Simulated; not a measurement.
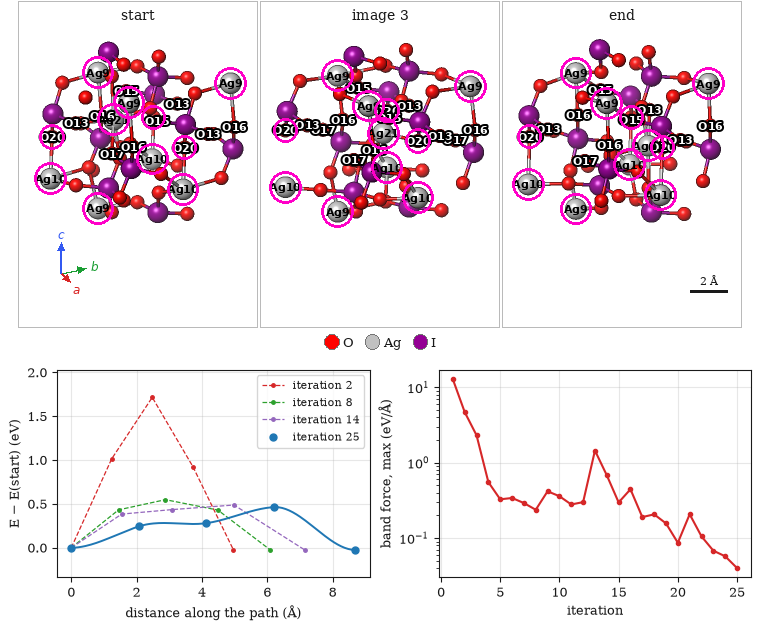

NEB run on a defect cell of composition Ag3I4O16 with an Ag vacancy (23 atoms in the cell). Images are numbered from 0 (start) to 4 (end). The plot follows the band through its iterations. A ball-and-stick model of the atoms within 6.0 Å of the middle of the path, seen slightly off an axis. The atoms that move most are ringed. Bonds to atoms that aren't drawn are left out.

All numbers below come from an electronic-structure code, DFT, PAW plane waves, LDA. Run with plane-wave cutoff 420 eV; k-point mesh 3 × 3 × 2; cold smearing 0.15 eV; 3 movable images; climbing image; force threshold 0.05 eV/Å; iteration limit 40.

Judge this run.

The run is converged, with reservations. The band converged in 25 iterations. The largest component of the band force went from 13 to 0.04 eV/Å. The climbing image converged on the top of the path. Its curvatures weren't checked. The first iteration put the highest image at 4.90 eV. Forward barrier 0.46 eV, backward barrier 0.49 eV, with image 3 at the top; the reaction energy is −0.02 eV.

Limits of the set-up: the cell has an odd number of electrons but was run without spin polarisation; the periodic images lie only 7.2 Å apart, so the values are limited by the cell's size.

The run behind this (23 atoms in its input) took 38 min of wall time on 4 threads of Arm Neoverse V2, with a peak memory of 2.7 GiB. Command: `dft run input.yaml --threads 4 --pin off --max-ram 8192MiB --backend cpu --events-out ev --progress --plain --runs-dir out`. The host was shared with other jobs. The program was a development build.
